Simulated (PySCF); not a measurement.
# C5H6FN: spin–spin coupling calculation

The run: spin–spin coupling calculation of C5H6FN, SMILES C#C[C@@]1(CF)CN1. Method and program: B3LYP/pcSseg-1 H:pcJ-1 F:pcJ-1 indirect spin-spin coupling, non-relativistic, gas phase (PySCF 2.14.0).

The geometry comes from this level: PBE0-D3(BJ)/def2-SVP.

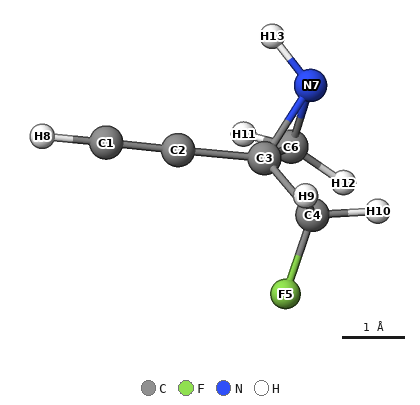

**Figure 1.** The structure (ball-and-stick view, seen at a tilt; atoms are numbered from 1 in the order of the input). Bond lengths as drawn: C–C 1.21 to 1.51 Å, C–F 1.37 Å, C–H 1.07 to 1.10 Å, C–N 1.45 to 1.46 Å and H–N 1.02 Å.

Input file
```
{"job": {"xc": "B3LYP", "basis": {"default": "pcSseg-1", "H": "pcJ-1", "F": "pcJ-1"}, "nuclei": ["H", "F", "P", "Si", "B"], "kind": "j"}, "charge": 0, "multiplicity": 1}
C      2.489931    -0.038427    -0.492897
C      1.304710    -0.027345    -0.241792
C     -0.099701     0.003343     0.095845
C     -0.693119     1.369018     0.341472
F     -0.657952     2.124027    -0.798483
C     -0.969255    -1.085779    -0.431733
N     -0.639935    -1.033177     0.975989
H      3.538661    -0.048280    -0.726258
H     -0.129040     1.890784     1.132802
H     -1.736526     1.241138     0.672479
H     -0.492280    -1.837072    -1.068997
H     -2.008843    -0.852282    -0.686419
H      0.088961    -1.705461     1.210263
```

The first line tells a small driver script what to run in PySCF; the rest is the geometry in Å.

Run as:
```bash
OMP_NUM_THREADS=1 python <driver script> task.json out
```

Log
```
coarse grid: 11304 points
cycle   1  E = -348.4777584715  dE =  9.842e-01  |g| = 5.806e-01  |ddm| = 3.360e+00
cycle   2  E = -348.4392462852  dE =  3.851e-02  |g| = 7.919e-01  |ddm| = 1.388e+00
cycle   3  E = -348.5386528913  dE = -9.941e-02  |g| = 1.237e-01  |ddm| = 8.576e-01
cycle   4  E = -348.5407509168  dE = -2.098e-03  |g| = 7.378e-02  |ddm| = 1.595e-01
cycle   5  E = -348.5419737757  dE = -1.223e-03  |g| = 2.333e-02  |ddm| = 6.252e-02
cycle   6  E = -348.5420968276  dE = -1.231e-04  |g| = 3.488e-03  |ddm| = 2.112e-02
cycle   7  E = -348.5420997038  dE = -2.876e-06  |g| = 4.124e-04  |ddm| = 3.545e-03
final grid: 110872 points
cycle   8  E = -348.6013005465  dE = -7.035e-05  |g| = 6.216e-03  |ddm| = 4.209e-02
cycle   9  E = -348.6012938142  dE =  6.732e-06  |g| = 8.877e-03  |ddm| = 1.397e-02
cycle  10  E = -348.6013080325  dE = -1.422e-05  |g| = 1.412e-03  |ddm| = 8.855e-03
cycle  11  E = -348.6013083886  dE = -3.562e-07  |g| = 6.354e-04  |ddm| = 1.446e-03
cycle  12  E = -348.6013084766  dE = -8.799e-08  |g| = 2.214e-04  |ddm| = 5.950e-04
cycle  13  E = -348.6013084875  dE = -1.085e-08  |g| = 3.304e-05  |ddm| = 2.072e-04
cycle  14  E = -348.6013084877  dE = -1.816e-10  |g| = 1.463e-05  |ddm| = 4.340e-05
```

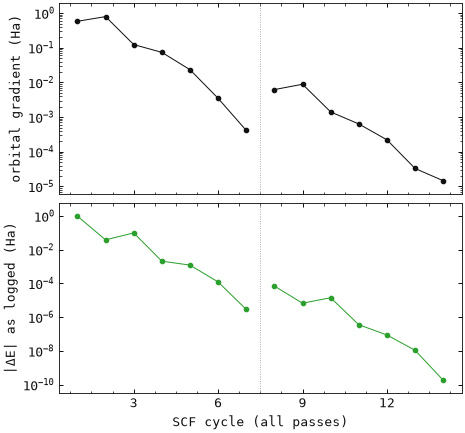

**Figure 2.** Convergence of the self-consistent field: orbital gradient and size of the energy change against the SCF cycle. The dotted line marks the change from a coarse to the final integration grid. The first 7 cycles use a coarse grid, the final grid takes over at cycle 8, and the field converges after 14 cycles in all.

```
converged SCF energy = -348.6013084877

Indirect spin-spin couplings (Hz)
  i      j    bonds     total        FC       PSO       DSO        SD
  4 F    7 H    5     -0.275    -0.170     0.578    -0.692     0.009
  4 F    8 H    2     55.908    51.027     9.491    -1.225    -3.385
  4 F    9 H    2     52.800    47.372     9.840    -1.234    -3.178
  4 F   10 H    4      1.956     1.992     1.006    -0.877    -0.164
  4 F   11 H    4      0.429    -0.089     0.825     0.005    -0.312
  4 F   12 H    4      6.841     7.012     1.285    -1.720     0.264
  7 H    9 H    5     -0.492    -0.265     1.127    -1.354         -
  7 H   11 H    5     -0.631    -0.438     1.070    -1.263         -
  7 H   12 H    5      0.246     0.407     0.424    -0.585         -
  8 H    9 H    2    -11.244   -11.102     1.698    -1.841         -
  8 H   10 H    4      1.155     1.429     1.645    -1.919         -
  8 H   11 H    4     -0.548    -0.286     1.334    -1.596         -
  8 H   12 H    4     -0.518    -0.307     0.963    -1.174         -
  9 H   10 H    4     -0.313    -0.095     1.440    -1.658         -
  9 H   12 H    4     -0.377    -0.152     1.810    -2.035         -
 10 H   11 H    2      0.881     1.043     2.582    -2.743         -
 10 H   12 H    3     11.836    11.834     0.073    -0.072         -
 11 H   12 H    3      9.751    10.137     2.978    -3.364         -
```

Summary

```tsv
quantity	value
outcome	converged
total energy	−348.601308 hartree
HOMO	−7.05 eV
LUMO	0.26 eV
dipole moment	1.76 D
hardware	1 CPU thread, shared host
wall time	41 s
peak memory	0.86 GiB
```

Hardware: one thread of Arm Neoverse N1. The machine was shared with other jobs.
